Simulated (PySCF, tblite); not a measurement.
# C₆H₁₂AsNO: geometry, infrared bands and NMR shifts

Aim: predict the infrared bands and NMR shifts of C₆H₁₂AsNO (`NC(=O)[C@@H]1CCC[AsH]C1`).

The runs use tblite 0.8.0 and PySCF 2.14.0, with density-fitted response routines of our own; the level of theory stands in each step. All values are computed, except where a source is named. Atoms count from 0, in the outputs and in this text.

**1. The molecule as given**

21 atoms, charge 0, multiplicity 1; geometry from: force field or distance geometry start.

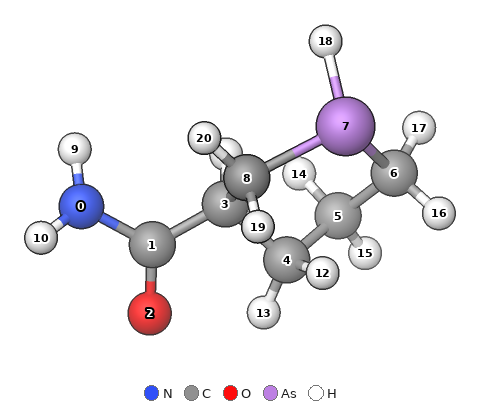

As it starts; nitrogen blue, carbon grey, oxygen red, arsenic purple, hydrogen white, atoms numbered.

**2. Relaxing the molecule with GFN2-xTB**

What the job is given:

```
{"job": {"kind": "relax", "xc": "GFN2-xTB", "basis": "xTB"}, "charge": 0, "multiplicity": 1}
N      3.129900     0.182800     0.371500
C      1.986000    -0.240100    -0.421300
O      2.199800    -0.870400    -1.503100
C      0.611500     0.038900     0.038300
C     -0.324900    -0.558100    -1.004800
C     -1.390400    -1.281400    -0.215800
C     -2.432600    -0.253800     0.169500
As    -1.624700     1.457700     0.783500
C      0.244500     1.468700     0.149900
H      3.072100     0.116600     1.417600
H      3.946300     0.550700    -0.148200
H      0.418600    -0.498900     1.028400
H     -0.858800     0.291300    -1.515200
H      0.195000    -1.191700    -1.743300
H     -0.861700    -1.644700     0.715800
H     -1.797700    -2.121000    -0.782000
H     -3.082300    -0.119400    -0.698400
H     -3.027900    -0.698000     0.997400
H     -1.536400     1.376100     2.364300
H      0.227100     1.966100    -0.856100
H      0.897600     2.045700     0.851500
```

The run is started by

```console
$ OMP_NUM_THREADS=1 python probes_run.py task.json out
```

This one command runs all jobs of the session in turn.

Standard output:

```text
step      E/eV     max force
  0    -768.90990    4.632
  1    -769.40393    3.819
  2    -769.66547    1.514
  3    -769.81227    1.016
  4    -769.94605    0.835
  5    -770.04099    0.865
  6    -770.13156    0.970
  7    -770.21044    0.948
  8    -770.28939    0.742
  9    -770.36770    0.626
 10    -770.43428    0.623
 11    -770.48041    0.549
 12    -770.50756    0.385
 13    -770.53187    0.386
 14    -770.55825    0.409
 15    -770.58471    0.471
 16    -770.60417    0.328
 17    -770.61855    0.266
 18    -770.63013    0.261
 19    -770.64608    0.378
 20    -770.66101    0.391
 21    -770.67453    0.280
 22    -770.68462    0.196
 23    -770.69253    0.205
 24    -770.69808    0.221
 25    -770.70391    0.255
 26    -770.71002    0.173
 27    -770.71760    0.165
 28    -770.72268    0.170
 29    -770.72940    0.219
 30    -770.73638    0.205
 31    -770.74532    0.215
 32    -770.75548    0.236
 33    -770.76754    0.268
 34    -770.78043    0.315
 35    -770.79239    0.283
 36    -770.80042    0.404
 37    -770.80956    0.247
 38    -770.81661    0.204
 39    -770.82620    0.153
 40    -770.83016    0.147
 41    -770.83741    0.171
 42    -770.84110    0.157
 43    -770.84319    0.112
 44    -770.84447    0.070
 45    -770.84552    0.083
 46    -770.84718    0.109
 47    -770.84820    0.081
 48    -770.84920    0.060
 49    -770.84998    0.069
 50    -770.85086    0.089
 51    -770.85173    0.077
 52    -770.85251    0.069
 53    -770.85314    0.064
 54    -770.85375    0.063
 55    -770.85445    0.065
 56    -770.85529    0.069
 57    -770.85632    0.061
 58    -770.85750    0.079
 59    -770.85872    0.084
 60    -770.85983    0.078
 61    -770.86077    0.052
 62    -770.86160    0.057
 63    -770.86234    0.066
 64    -770.86288    0.061
 65    -770.86324    0.046
 66    -770.86353    0.048
 67    -770.86385    0.051
 68    -770.86420    0.056
 69    -770.86453    0.044
 70    -770.86482    0.046
 71    -770.86512    0.044
 72    -770.86548    0.056
 73    -770.86586    0.054
 74    -770.86621    0.037
 75    -770.86647    0.032
 76    -770.86667    0.032
 77    -770.86686    0.034
 78    -770.86704    0.025
 79    -770.86719    0.030
 80    -770.86732    0.029
 81    -770.86744    0.029
 82    -770.86756    0.021
 83    -770.86767    0.021
 84    -770.86779    0.026
 85    -770.86793    0.028
 86    -770.86808    0.027
 87    -770.86818    0.024
 88    -770.86824    0.022
 89    -770.86828    0.020
 90    -770.86833    0.019
 91    -770.86838    0.013
 92    -770.86842    0.014
 93    -770.86845    0.014
 94    -770.86849    0.017
 95    -770.86851    0.011
 96    -770.86854    0.010
```

Along the way: (not every step is listed)

| step | energy from step 0 (eV) | largest force (eV/Å) |
| --- | --- | --- |
| 0 | 0.0000 | 4.6321 |
| 1 | -0.4940 | 3.8192 |
| 2 | -0.7556 | 1.5144 |
| 3 | -0.9024 | 1.0158 |
| 4 | -1.0362 | 0.8353 |
| 5 | -1.1311 | 0.8655 |
| 6 | -1.2217 | 0.9697 |
| 7 | -1.3005 | 0.9482 |
| 8 | -1.3795 | 0.7418 |
| 16 | -1.6943 | 0.3281 |
| 24 | -1.7882 | 0.2207 |
| 32 | -1.8456 | 0.2362 |
| 40 | -1.9203 | 0.1471 |
| 48 | -1.9393 | 0.0603 |
| 56 | -1.9454 | 0.0688 |
| 64 | -1.9530 | 0.0611 |
| 72 | -1.9556 | 0.0557 |
| 80 | -1.9574 | 0.0292 |
| 88 | -1.9583 | 0.0221 |
| 91 | -1.9585 | 0.0128 |
| 92 | -1.9585 | 0.0140 |
| 93 | -1.9586 | 0.0144 |
| 94 | -1.9586 | 0.0172 |
| 95 | -1.9586 | 0.0112 |
| 96 | -1.9586 | 0.0098 |

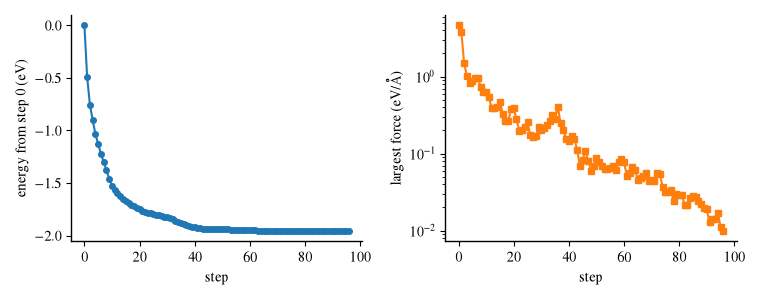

Energy and largest force along the relaxation.

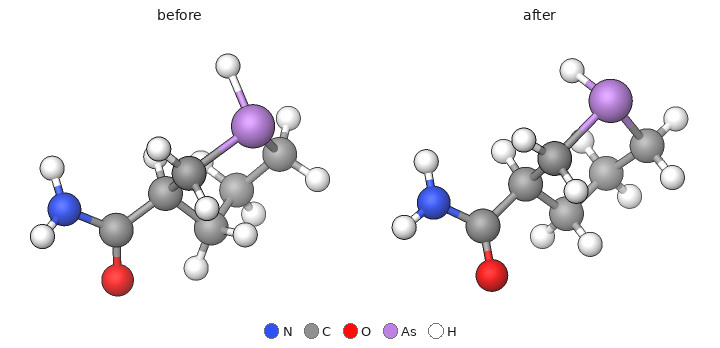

The geometry before (left) and after (right).

Close pairs (by a distance rule), those that changed most:

| bond | before (Å) | after (Å) | change (Å) |
| --- | --- | --- | --- |
| N0–C1 | 1.455 | 1.356 | -0.098 |
| As7–H18 | 1.585 | 1.516 | -0.070 |
| C1–O2 | 1.270 | 1.210 | -0.060 |
| C1–C3 | 1.476 | 1.524 | +0.048 |
| C3–C8 | 1.480 | 1.528 | +0.048 |
| N0–H9 | 1.050 | 1.004 | -0.046 |
| C3–H11 | 1.143 | 1.098 | -0.045 |
| C5–H14 | 1.131 | 1.096 | -0.035 |

The final coordinates are the input of the step that follows.

**3. Vibrational analysis with GFN2-xTB**

What the job is given:

```
{"job": {"kind": "ir", "xc": "GFN2-xTB", "basis": "xTB"}, "charge": 0, "multiplicity": 1}
N      3.063598     0.336577     0.232721
C      2.040240     0.087203    -0.621467
O      2.207953     0.014592    -1.817409
C      0.682600    -0.045513     0.058713
C     -0.244087    -0.905348    -0.799767
C     -1.566104    -1.222394    -0.109168
C     -2.444594     0.006609     0.078833
As    -1.612747     1.419574     1.187222
C      0.137922     1.367642     0.261015
H      2.930916     0.416068     1.224666
H      3.984344     0.489243    -0.144315
H      0.819455    -0.527576     1.035609
H     -0.427964    -0.389862    -1.744517
H      0.273308    -1.839371    -1.032961
H     -1.363185    -1.679021     0.866075
H     -2.105354    -1.961891    -0.709407
H     -2.675524     0.450101    -0.895254
H     -3.397366    -0.284847     0.532159
H     -1.183586     0.463526     2.282405
H      0.014629     1.851767    -0.712816
H      0.856626     1.969862     0.827193
```

Standard output:

```text
mode    cm-1     km/mol
  1      39.9     11.51
  2      95.8      3.53
  3     131.8      1.16
  4     154.4      5.11
  5     230.3     11.09
  6     259.3      1.16
  7     281.3    207.15
  8     283.2      1.94
  9     348.2      1.73
 10     430.8      2.22
 11     475.4      1.81
 12     529.3     27.86
 13     548.7     36.94
 14     575.8     14.96
 15     606.0     30.70
 16     670.6      0.57
 17     702.2     56.24
 18     719.4      6.39
 19     785.0     10.66
 20     828.2     34.61
 21     876.9      8.18
 22     893.0     11.64
 23     945.5      5.92
 24     984.3      7.09
 25    1013.9     23.20
 26    1038.4     19.19
 27    1062.1      5.86
 28    1099.3      0.58
 29    1131.3      7.09
 30    1170.1      4.88
 31    1189.5      2.27
 32    1212.3     11.30
 33    1239.3     36.95
 34    1247.4     33.06
 35    1277.6      4.41
 36    1291.9    115.58
 37    1312.6     22.83
 38    1350.6      2.14
 39    1359.9     15.15
 40    1451.1      0.41
 41    1452.4     25.81
 42    1457.5    102.36
 43    1486.3      4.31
 44    1492.9      1.64
 45    1761.8    434.35
 46    1843.5    780.84
 47    2888.7     36.38
 48    2911.8     51.56
 49    2917.7     24.69
 50    2926.6     87.58
 51    2933.1     37.44
 52    2937.7     40.58
 53    2947.9     74.28
 54    2971.8     58.93
 55    2990.2     34.05
 56    3467.7      8.87
 57    3543.1      2.99
```

Which atoms move in the most intense modes:

| cm⁻¹ | km/mol | atoms |
| --- | --- | --- |
| 281 | 207.2 | H9 65 %, H10 17 %, N0 15 % |
| 1292 | 115.6 | C1 25 %, H11 23 %, C3 15 % |
| 1458 | 102.4 | H9 28 %, H10 23 %, N0 15 %, H20 12 % |
| 1762 | 434.4 | C1 63 %, O2 33 % |
| 1844 | 780.8 | H18 99 % |
| 2927 | 87.6 | H14 61 %, H15 17 % |
| 2948 | 74.3 | H15 66 %, H14 16 % |
| 2972 | 58.9 | H13 77 %, H12 12 % |

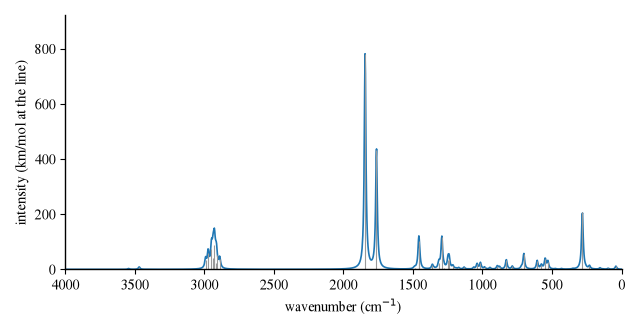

The infrared spectrum from these modes, unscaled. Lines are broadened to a width of 14 cm⁻¹ (Lorentzian).

**4. Nuclear shieldings: PBE0/pcSseg-1**

Settings changed since step 3:

```diff
@@ -1,2 +1,2 @@
-{"job": {"kind": "ir", "xc": "GFN2-xTB", "basis": "xTB"}, "charge": 0, "multiplicity": 1}
+{"job": {"kind": "nmr", "xc": "PBE0", "basis": "pcSseg-1"}, "charge": 0, "multiplicity": 1}
 N      3.063598     0.336577     0.232721
```

Level: GIAO PBE0/pcSseg-1 NMR shielding, non-relativistic, gas phase.

Standard output:

```text
coarse grid: 78376 points
cycle   1  E = -2600.5901406201  dE =  4.583e-01  |g| = 1.101e+00  |ddm| = 4.254e+00
cycle   2  E = -2600.1147724150  dE =  4.754e-01  |g| = 1.835e+00  |ddm| = 2.649e+00
cycle   3  E = -2600.7370736537  dE = -6.223e-01  |g| = 3.925e-01  |ddm| = 2.182e+00
cycle   4  E = -2600.7630443798  dE = -2.597e-02  |g| = 1.112e-01  |ddm| = 3.400e-01
cycle   5  E = -2600.7652568077  dE = -2.212e-03  |g| = 2.822e-02  |ddm| = 1.112e-01
cycle   6  E = -2600.7654526884  dE = -1.959e-04  |g| = 7.032e-03  |ddm| = 3.143e-02
cycle   7  E = -2600.7654626420  dE = -9.954e-06  |g| = 2.015e-03  |ddm| = 8.086e-03
final grid: 166992 points
cycle   8  E = -2600.7654952842  dE =  8.668e-07  |g| = 3.117e-03  |ddm| = 6.032e-03
cycle   9  E = -2600.7654910516  dE =  4.233e-06  |g| = 5.629e-03  |ddm| = 6.579e-03
cycle  10  E = -2600.7654972626  dE = -6.211e-06  |g| = 6.681e-04  |ddm| = 4.377e-03
cycle  11  E = -2600.7654973507  dE = -8.809e-08  |g| = 5.739e-05  |ddm| = 6.211e-04
cycle  12  E = -2600.7654973514  dE = -7.713e-10  |g| = 2.260e-05  |ddm| = 9.043e-05
converged SCF energy = -2600.7654973514

GIAO shielding tensors (ppm)
atom      isotropic    diamagn.    paramagn.     s11        s22        s33       span
  0 N      155.024     322.165    -167.142     68.982    150.368    245.720    176.738
  1 C        8.972     247.601    -238.629    -80.482     12.608     94.790    175.272
  2 O      -66.494     401.159    -467.653   -350.569   -194.976    346.062    696.631
  3 C      135.028     249.710    -114.681    118.805    131.888    154.392     35.587
  4 C      153.195     245.652     -92.457    148.331    152.043    159.212     10.881
  5 C      152.228     246.503     -94.275    142.102    157.006    157.576     15.474
  6 C      162.587     247.331     -84.744    151.818    166.551    169.391     17.574
  7 As    1468.110    2872.856   -1404.746   1408.032   1444.220   1552.079    144.047
  8 C      157.555     247.565     -90.010    143.361    158.174    171.130     27.769
  9 H       27.022      33.277      -6.255     21.975     26.844     32.247     10.272
 10 H       27.283      28.826      -1.542     22.461     23.204     36.184     13.724
 11 H       29.792      34.720      -4.928     26.585     28.945     33.846      7.261
 12 H       30.075      31.949      -1.873     26.198     29.087     34.941      8.743
 13 H       29.781      31.473      -1.692     24.399     29.018     35.926     11.527
 14 H       30.131      31.111      -0.980     27.164     28.144     35.085      7.921
 15 H       29.300      29.225       0.075     23.586     27.471     36.842     13.255
 16 H       30.326      29.659       0.667     26.134     28.045     36.800     10.666
 17 H       30.018      28.700       1.318     24.320     27.746     37.987     13.667
 18 H       28.305      29.831      -1.526     23.477     24.374     37.064     13.587
 19 H       30.103      30.922      -0.819     25.988     29.307     35.014      9.025
 20 H       29.983      31.227      -1.244     23.925     29.613     36.410     12.484
```

It took 54 s on 1 thread of Intel Xeon 6975P-C, shared host; peak memory 1.1 GiB.

Shifts follow as δ = σ(reference) − σ, with reference shieldings (ppm) from runs at the same level and on the same kind of geometry: 1H TMS 31.72, 13C TMS 186.9, 15N NH3 267.7, 17O H2O 336.1, 75As AsH3 1989. The references are single molecules in the gas phase, so shifts against H2O, NH3, PH3, H3PO4 or CFCl3 are not on the usual liquid scales and can be off by tens of ppm. Shifts against hydride references such as AlH4− lie on their own scale.

| atoms | environment | σ (ppm) | δ (ppm) |
| --- | --- | --- | --- |
| C1 | amide carbonyl carbon | 9.0 | 178.0 |
| C3 | sp3 CH α to a carbonyl | 135.0 | 51.9 |
| C5 | sp3 CH2 in a ring | 152.2 | 34.7 |
| C4 | sp3 CH2 in a ring | 153.2 | 33.7 |
| C8 | sp3 CH2 bonded to As | 157.6 | 29.4 |
| C6 | sp3 CH2 bonded to As | 162.6 | 24.3 |
| H9 | hydrogen on an amide-type nitrogen | 27.02 | 4.70 |
| H10 | hydrogen on an amide-type nitrogen | 27.28 | 4.43 |
| H18 | hydrogen on an arsenic bonded to 2 C, in a 6-membered ring | 28.31 | 3.41 |
| H15 | hydrogen on an sp3 CH2 in a ring | 29.30 | 2.42 |
| H13 | hydrogen on an sp3 CH2 in a ring | 29.78 | 1.94 |
| H11 | hydrogen on an sp3 CH α to a carbonyl | 29.79 | 1.93 |
| H20 | hydrogen on an sp3 CH2 bonded to As | 29.98 | 1.73 |
| H17 | hydrogen on an sp3 CH2 bonded to As | 30.02 | 1.70 |
| H12 | hydrogen on an sp3 CH2 in a ring | 30.08 | 1.64 |
| H19 | hydrogen on an sp3 CH2 bonded to As | 30.10 | 1.61 |
| H14 | hydrogen on an sp3 CH2 in a ring | 30.13 | 1.59 |
| H16 | hydrogen on an sp3 CH2 bonded to As | 30.33 | 1.39 |
| N0 | amide-type nitrogen | 155.0 | 112.7 |
| O2 | amide-type carbonyl oxygen | -66.5 | 402.6 |
| As7 | arsenic bonded to 2 C, H, in a 6-membered ring | 1468 | 521 |

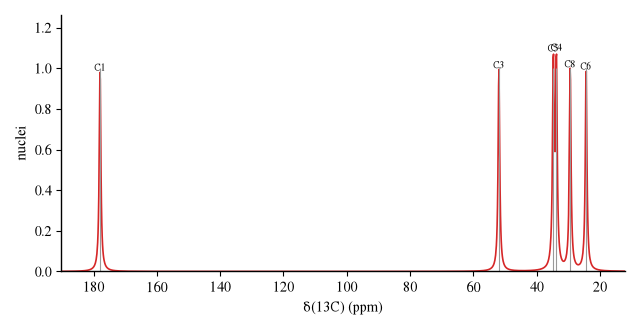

13C lines at the computed shifts, without couplings. Lines are broadened to a width of 0.61 ppm (Lorentzian).

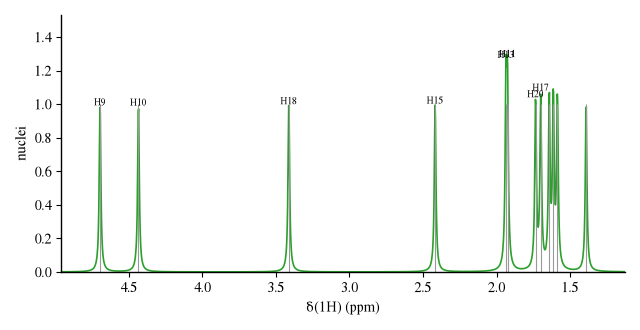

1H lines at the computed shifts, without couplings. Lines are broadened to a width of 0.01 ppm (Lorentzian).

The run also stored atomic charges by several schemes (e):

| atoms | Mulliken | IAO | Hirshfeld | ESP fit |
| --- | --- | --- | --- | --- |
| N0 | -0.40 | -0.51 | -0.17 | -0.96 |
| C1 | 0.47 | 0.44 | 0.18 | 0.61 |
| O2 | -0.42 | -0.50 | -0.29 | -0.56 |
| C3 | -0.38 | -0.15 | -0.04 | 0.05 |
| C4 | -0.14 | -0.25 | -0.07 | 0.02 |
| C5 | -0.19 | -0.25 | -0.07 | -0.10 |
| C6 | -0.37 | -0.44 | -0.12 | 0.11 |
| As7 | 0.13 | 0.35 | 0.16 | -0.31 |
| C8 | -0.31 | -0.43 | -0.12 | 0.06 |

IAO charges:

N0 -0.51; C1 0.44; O2 -0.50; C3 -0.15; C4 -0.25; C5 -0.25; C6 -0.44; As7 0.35; C8 -0.43; H9 0.27; H10 0.28; H11 0.12; H12 0.14; H13 0.14; H14 0.13; H15 0.14; H16 0.14; H17 0.15; H18 -0.06; H19 0.15; H20 0.14

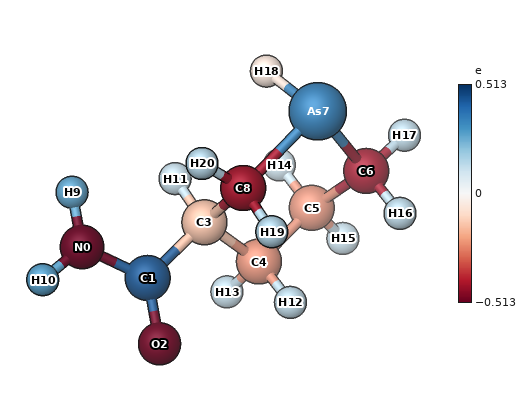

IAO charges, as colours on the atoms.

Mayer bond orders: N0–C1 1.19, C1–O2 1.94, C1–C3 0.92, C3–C4 1.00, C4–C5 1.04, C5–C6 1.01, C6–As7 1.01, As7–C8 1.00, C8–C3 0.96.

Ring of atoms C3, C4, C5, C6, As7, C8: NICS(0) -2.2, NICS(1) -2.1, NICS(1)zz 4.9 ppm (means of both faces).

The fields below are evaluated on a grid from the run's orbitals.

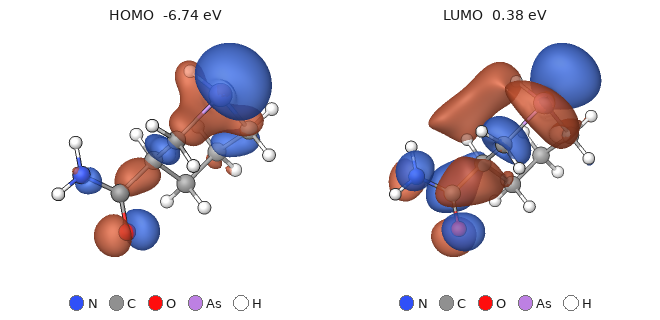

PBE0/pcSseg-1 orbitals near the gap, drawn at the value that encloses 70 % of each; the two colours are the two signs.

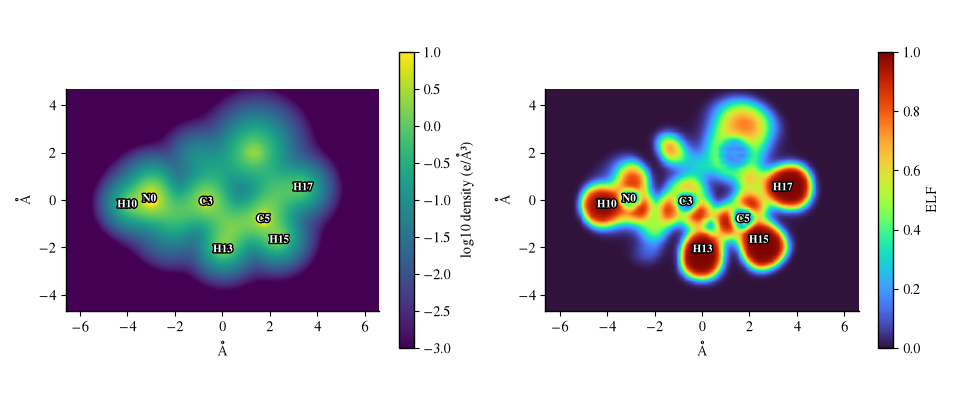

Density (left) and ELF (right) in a plane through or near 7 of the atoms.

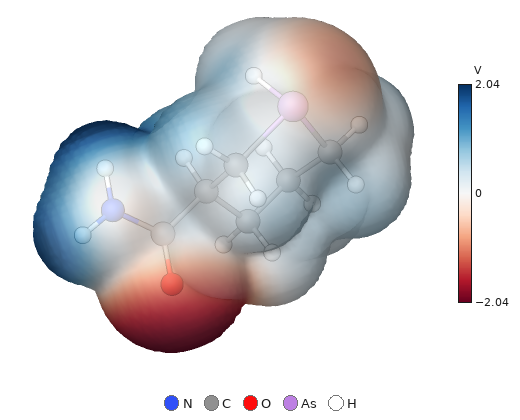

Electrostatic potential on the surface of density 0.002 e/bohr³; red is low, blue high. It runs from -1.98 V near O2 to 2.04 V near H9.

**5. Outcome**

| quantity | value |
| --- | --- |
| strongest single infrared mode (GFN2-xTB) | 1844 cm⁻¹, 781 km/mol |
| zero-point energy (GFN2-xTB) | 106.9 kcal/mol |
| 13C shifts against TMS (PBE0/pcSseg-1) | 178.0, 51.9, 34.7, 33.7, 29.4, 24.3 ppm |
| 1H shifts against TMS (PBE0/pcSseg-1) | 4.70, 4.43, 3.41, 2.42, 1.94, 1.93, 1.73, 1.70, 1.64, 1.61, 1.59, 1.39 ppm |
| 15N shifts against NH3 (PBE0/pcSseg-1) | 112.7 ppm |
| 17O shifts against H2O (PBE0/pcSseg-1) | 402.6 ppm |
| 75As shifts against AsH3 (PBE0/pcSseg-1) | 521 ppm |
| surface potential, least and greatest | -1.98 V and 2.04 V |

What this shows: Relaxing lowered the energy by 1.959 eV in 96 steps; the close pair that moved most is N0–C1, from 1.455 to 1.356 Å. All 57 modes are real, so the xTB geometry is a minimum. The strongest single mode, at 1844 cm⁻¹, moves mainly H18. GFN2-xTB is a fitted tight-binding method: band positions and strengths are rough. Its intensities can rank the bands wrongly. C1 (amide carbonyl carbon) lies farthest downfield among carbon, at 178.0 ppm; it is a carbonyl in resonance with an O or N lone pair, the region of acids, esters and amides. At PBE0/pcSseg-1: The widest tensor belongs to O2: span 697 ppm, with a paramagnetic part of -468 ppm. Spin-orbit coupling is left out, which matters for shieldings and couplings at and beside the heavy atoms.
